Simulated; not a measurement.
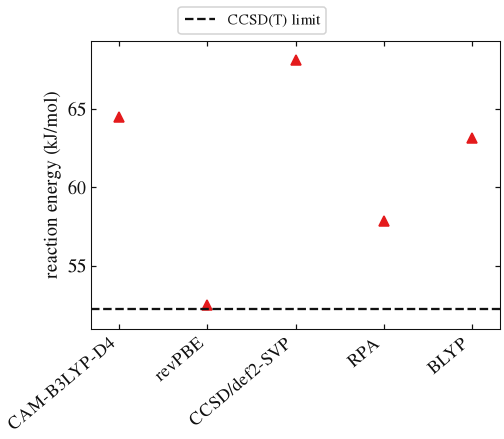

Electronic reaction energy of CH₄BFO (COBF) + HCl (Cl) → CH₄BClO (COBCl) + HF (F) (SMILES in brackets) at several levels (functionals in def2-TZVPP unless a basis is named), isolated molecules at PBE0-D4 triple-zeta geometries, minima by their frequencies, no zero-point or thermal terms. The line is frozen-core CCSD(T) at the basis limit (MP2 extrapolated from triple and quadruple zeta, plus CCSD(T) less MP2 in a smaller set). RPA holds a correlation term that converges slowly with the basis, so part of the distance to the limit is basis error. No dispersion term is added to revPBE and BLYP. The distance of CCSD/def2-SVP to the limit includes basis error. The limit lies 4.1 kJ/mol from CCSD(T)/def2-TZVPP, so the line itself is uncertain by a part of that.

Which level comes closest to the line (CCSD(T) limit), and which misses most?

Answer. Closest revPBE (52.5 kJ/mol), against 52.2 kJ/mol; farthest CCSD/def2-SVP (68.1 kJ/mol).

Give the values.

Answer.
```
        level  kJ/mol  less CCSD(T) limit
 CAM-B3LYP-D4    64.5                12.3
       revPBE    52.5                 0.3
CCSD/def2-SVP    68.1                15.9
          RPA    57.8                 5.6
         BLYP    63.1                10.9
CCSD(T) limit    52.2                 0.0
```

Caveats: one conformer of each flexible molecule.
